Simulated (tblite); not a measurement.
## Polarizability calculation of SiPH5O

System: SiPH5O.
Method: GFN1-xTB, R-SCC (tblite 0.8.0).

The geometry comes from this level: GFN2-xTB.

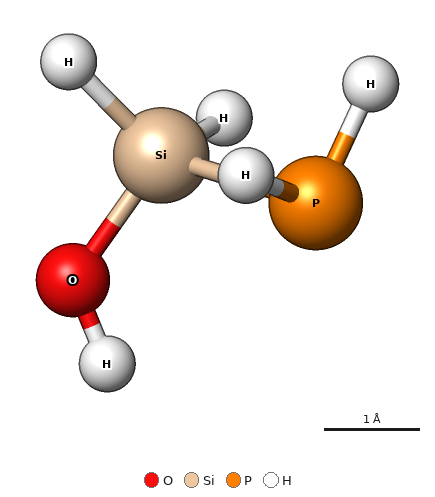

The structure (ball-and-stick view, seen at a tilt).

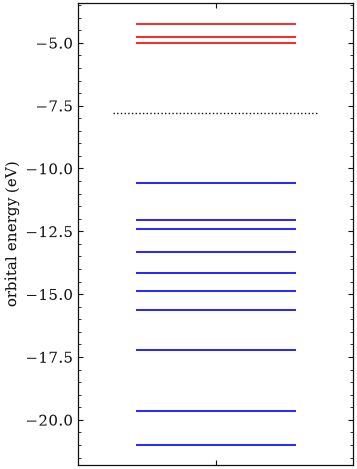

Orbital energies near the frontier; the dotted line parts filled from empty levels, and levels within 0.02 eV of each other stand side by side. Highest filled −10.56 eV, lowest empty −5.02 eV, 5.54 eV apart.

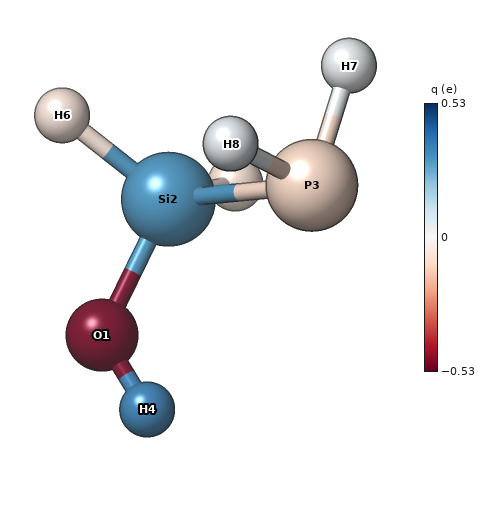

Mulliken charges, as the colour of each atom (ball-and-stick view, seen at a tilt; atoms are numbered from 1 in the order of the input). By element: O −0.51, Si +0.32, P −0.10 and H −0.08 to +0.37 e.

The input and output of the run follow.

The input (xtb_job.py):
```python
import json
import numpy as np
from tblite.interface import Calculator
from tblite.library import ffi
from tblite.interface import symbols_to_numbers

symbols = list(map(str, np.loadtxt("geom.xyz", skiprows=2, usecols=0, dtype=str, ndmin=1)))
numbers = np.array(symbols_to_numbers(symbols))
positions = np.loadtxt("geom.xyz", skiprows=2, usecols=(1, 2, 3), ndmin=2) / 0.52917721

def dipole(field):
    xtb = Calculator("GFN1-xTB", numbers, positions, charge=0, uhf=0)
    xtb.set("verbosity", 0)
    xtb.set("accuracy", 0.01)
    xtb.add("electric-field", ffi.new("double[3]", list(field)))
    return xtb.singlepoint()

F = 0.001  # field step, atomic units
wfn = dipole([0.0, 0.0, 0.0])
alpha = np.array([(dipole(F * v).get('dipole') - dipole(-F * v).get('dipole')) / (2 * F) for v in np.eye(3)])
print(f"E = {wfn.get('energy'):.8f} Eh")
print("polarizability tensor (bohr^3)")
for row in alpha:
    print("".join(f"{v:12.4f}" for v in row))
w = np.linalg.eigvalsh((alpha + alpha.T) / 2)
print("principal values", np.round(w, 3), " isotropic %.3f" % w.mean())
out = {k: np.asarray(wfn.get(k)).tolist() for k in ("energy", "gradient", "charges", "dipole", "orbital-energies", "orbital-occupations")}
out.update(symbols=symbols, positions=(positions * 0.529177210903).tolist(), alpha=alpha.tolist())
json.dump(out, open("results.json", "w"))
```

File geom.xyz:
```
8

O     -1.682110     0.582490    -0.414440
Si    -0.145180     0.669230     0.101880
P      0.882930    -1.277370    -0.351210
H     -1.925040     0.154920    -1.231570
H      0.594740     1.713040    -0.613560
H     -0.320090     0.977200     1.514930
H      2.098530    -0.900930     0.183760
H      0.496220    -1.918590     0.810210
```

Command:
```bash
python xtb_job.py
```

The program's output:
```
E = -11.97346697 Eh
polarizability tensor (bohr^3)
     59.2173     -5.2986     -0.9005
     -5.2986     65.1865      2.1270
     -0.9004      2.1267     53.7231
principal values [53.341 56.151 68.635]  isotropic 59.376
```

Results in brief:

```json
{"quantity": "outcome", "value": "converged"}
{"quantity": "total energy", "value": "−11.973467 hartree"}
{"quantity": "basis functions", "value": "32"}
{"quantity": "largest force", "value": "0.685 eV/Å"}
{"quantity": "HOMO", "value": "−10.56 eV"}
{"quantity": "LUMO", "value": "−5.02 eV"}
{"quantity": "dipole moment", "value": "1.06 D"}
{"quantity": "hardware", "value": "1 thread of Intel Xeon @ 2.70GHz, 189 GiB of memory available, shared host"}
{"quantity": "peak memory", "value": "0.068 GiB"}
```

The tblite run behind this (8 atoms in its input) needed 0.2 s on one thread of Intel Xeon at 2.7 GHz. The machine was shared with other jobs, which can slow a run.
